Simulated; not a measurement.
# Bands of BP along high-symmetry lines

A single layer of BP with a hexagonal cell, flat, a = 3.195 Å in the plane. These bands were calculated with the PBEsol functional (a plane-wave cutoff of 420 eV and 9 × 9 × 1 k-points). Dots are the computed points. Zero is the top of the valence band.

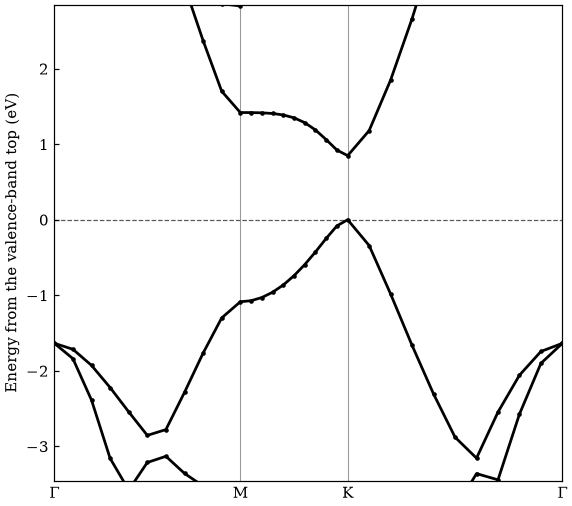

Both band edges lie at K on this path. The smallest gap on the path, 0.85 eV, is a vertical one to within 0.01 eV. Gaps from PBEsol tend to fall short of measured ones, often by a third or more.

| point | highest filled (eV) | lowest empty (eV) | difference (eV) |
| --- | --- | --- | --- |
| Γ | −1.64 | 3.80 | 5.44 |
| M | −1.09 | 1.42 | 2.51 |
| K | 0.00 | 0.85 | 0.85 |

Some of these levels lie outside the frame of the plot.

The run (SCF and bands, PBEsol, BP, 2 atoms, k-mesh 9×9×1, cutoff 420 eV) took 1.6 s on 8 threads of Intel Xeon at 2.60GHz (Ice Lake), shared host.
